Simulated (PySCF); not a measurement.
# Run report: CH12N2Si3, NMR shielding calculation

System: CH12N2Si3.
Method: GIAO HCTH407/pcSseg-1 NMR shielding, non-relativistic, gas phase (PySCF 2.14.0).

The geometry comes from this level: GFN2-xTB. Figures and captions count atoms from 1; the log counts them from 0 in places.

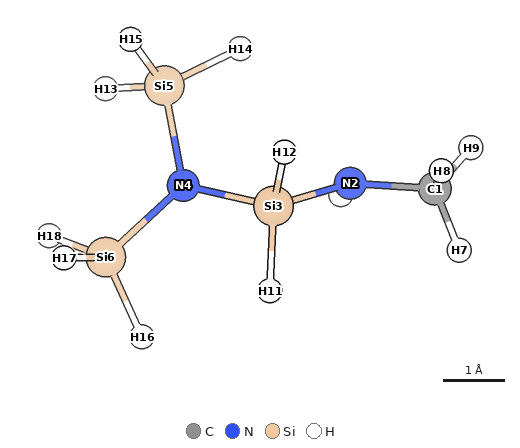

The structure (ball-and-stick view, seen at a tilt; atoms are numbered from 1 in the order of the input).

Input
```
{"job": {"kind": "nmr", "xc": "HCTH407", "basis": "pcSseg-1", "pop": true}, "charge": 0, "multiplicity": 1}
C      2.952839     0.465173     0.495644
N      1.589218     0.509206     0.033001
Si     0.442071    -0.704948     0.413241
N     -1.067458    -0.176007    -0.284157
Si    -1.773586     1.298196     0.316365
Si    -2.003493    -1.281771    -1.243484
H      3.598674    -0.143242    -0.147605
H      2.964173     0.029804     1.491942
H      3.367947     1.473856     0.547719
H      1.502781     0.974949    -0.857859
H      0.725100    -2.044913    -0.118640
H      0.368798    -0.761407     1.877062
H     -2.678355     1.793744    -0.721531
H     -0.710270     2.266404     0.572428
H     -2.524404     1.034288     1.550075
H     -1.093557    -1.976995    -2.154418
H     -2.693286    -2.251888    -0.385436
H     -2.975951    -0.498131    -2.002670
```

The first line tells a small driver script what to run in PySCF; the rest is the geometry in Å.

Command:
```bash
OMP_NUM_THREADS=1 python <driver script> task.json out
```

Output
```
coarse grid: 15528 points
cycle   1  E = -1023.2612228499  dE =  2.585e-01  |g| = 7.277e-01  |ddm| = 3.825e+00
cycle   2  E = -1022.8840477430  dE =  3.772e-01  |g| = 1.432e+00  |ddm| = 2.750e+00
cycle   3  E = -1023.3795091963  dE = -4.955e-01  |g| = 1.450e-01  |ddm| = 2.228e+00
cycle   4  E = -1023.3841230850  dE = -4.614e-03  |g| = 7.513e-02  |ddm| = 2.169e-01
cycle   5  E = -1023.3853760590  dE = -1.253e-03  |g| = 2.288e-02  |ddm| = 9.997e-02
cycle   6  E = -1023.3854801504  dE = -1.041e-04  |g| = 9.034e-03  |ddm| = 3.353e-02
cycle   7  E = -1023.3854979444  dE = -1.779e-05  |g| = 1.034e-03  |ddm| = 7.208e-03
cycle   8  E = -1023.3854982004  dE = -2.560e-07  |g| = 2.211e-04  |ddm| = 1.556e-03
final grid: 133440 points
cycle   9  E = -1023.4019030284  dE = -7.720e-05  |g| = 8.157e-03  |ddm| = 4.140e-02
cycle  10  E = -1023.4018871521  dE =  1.588e-05  |g| = 1.081e-02  |ddm| = 1.280e-02
cycle  11  E = -1023.4019111759  dE = -2.402e-05  |g| = 3.011e-03  |ddm| = 1.051e-02
cycle  12  E = -1023.4019129415  dE = -1.766e-06  |g| = 9.368e-04  |ddm| = 3.429e-03
cycle  13  E = -1023.4019131475  dE = -2.060e-07  |g| = 8.755e-05  |ddm| = 7.997e-04
cycle  14  E = -1023.4019131488  dE = -1.261e-09  |g| = 3.637e-05  |ddm| = 1.356e-04
cycle  15  E = -1023.4019131491  dE = -3.031e-10  |g| = 1.332e-05  |ddm| = 5.902e-05
```

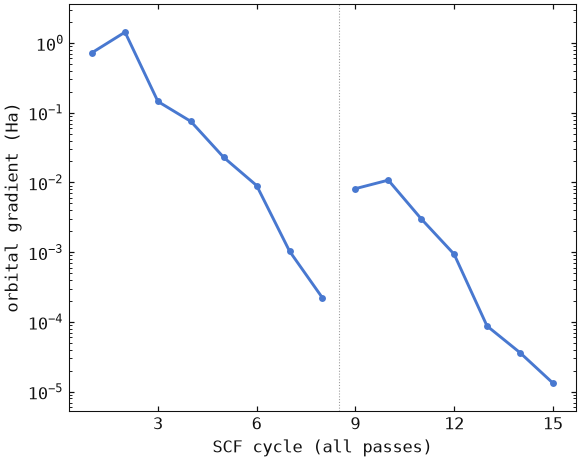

Convergence of the self-consistent field: orbital gradient against the SCF cycle. The dotted line marks the change from a coarse to the final integration grid. The first 8 cycles use a coarse grid, the final grid takes over at cycle 9, and the field converges after 15 cycles in all.

```
converged SCF energy = -1023.4019131491

GIAO shielding tensors (ppm)
atom      isotropic    diamagn.    paramagn.     s11        s22        s33       span
  0 C      153.839     240.500     -86.660    126.925    149.232    185.361     58.436
  1 N      236.628     326.054     -89.426    191.289    239.266    279.327     88.038
  2 Si     380.437     884.834    -504.396    354.974    360.621    425.717     70.743
  3 N      261.828     330.994     -69.166    226.754    276.514    282.216     55.462
  4 Si     401.434     882.455    -481.021    354.197    374.207    475.900    121.703
  5 Si     397.409     881.574    -484.166    347.850    371.520    472.856    125.006
  6 H       28.702      27.061       1.641     23.132     26.882     36.093     12.961
  7 H       29.127      28.573       0.554     25.311     27.188     34.881      9.570
  8 H       28.710      27.143       1.568     23.516     26.876     35.739     12.223
  9 H       31.980      36.541      -4.560     22.863     33.018     40.059     17.197
 10 H       26.371      32.288      -5.918     22.821     25.379     30.912      8.091
 11 H       26.733      32.449      -5.716     24.088     24.818     31.291      7.203
 12 H       27.001      30.618      -3.617     23.706     25.506     31.792      8.086
 13 H       26.577      31.247      -4.670     22.130     26.874     30.726      8.596
 14 H       26.856      29.914      -3.058     23.326     24.514     32.726      9.400
 15 H       26.900      30.351      -3.452     23.189     25.631     31.878      8.689
 16 H       26.868      29.117      -2.249     23.142     24.581     32.881      9.739
 17 H       26.914      29.828      -2.914     23.688     25.539     31.516      7.828
```

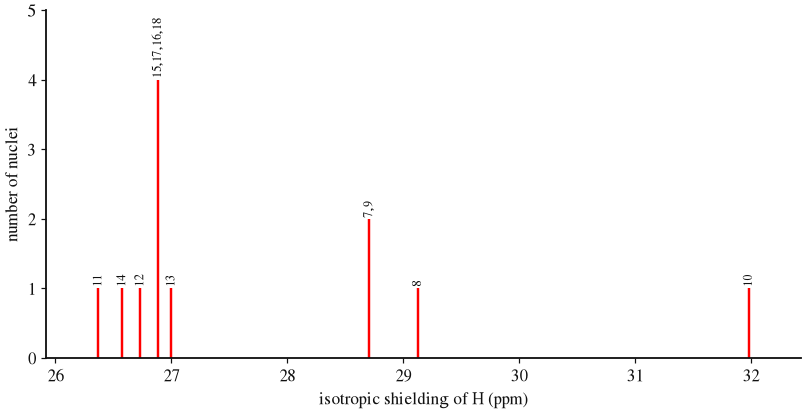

Isotropic shieldings of the hydrogen nuclei in this fixed geometry, labelled by atom number; shielding grows to the right, so chemical shift grows to the left. The least shielded is H11 (26.4 ppm), the most shielded H10 (32.0 ppm).

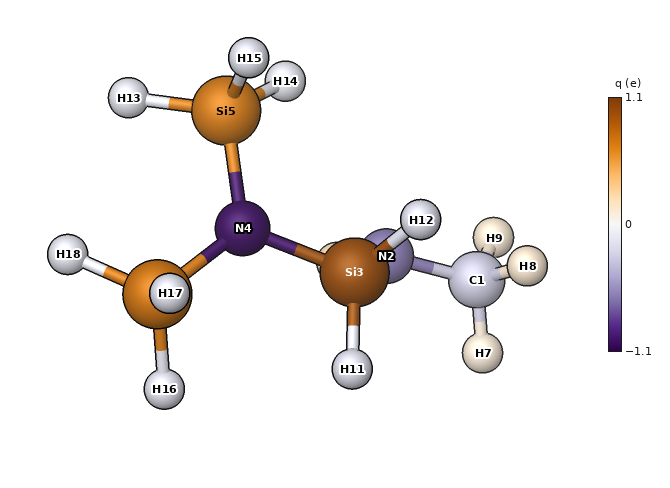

IAO charges, as the colour of each atom (ball-and-stick view, seen at a tilt; atoms are numbered from 1 in the order of the input). By element: C −0.30, N −1.02 to −0.67, Si +0.73 to +1.00 and H −0.17 to +0.26 e.

Key numbers

| quantity | value |
| --- | --- |
| outcome | converged |
| total energy | −1023.401913 hartree |
| HOMO | −5.54 eV |
| LUMO | −0.72 eV |
| dipole moment | 1.31 D |
| isotropic shielding, C | 153.8 ppm |
| isotropic shielding, N | 236.6 to 261.8 ppm |
| isotropic shielding, Si | 380.4 to 401.4 ppm |
| isotropic shielding, H | 26.4 to 32.0 ppm |
| hardware | 1 CPU thread, shared host |
| wall time | 39 s |
| peak memory | 0.87 GiB |

Notes

Settings chosen away from the usual ones: HCTH407/pcSseg-1.

Hardware: one thread of Arm Neoverse V1. The machine was shared with other jobs.
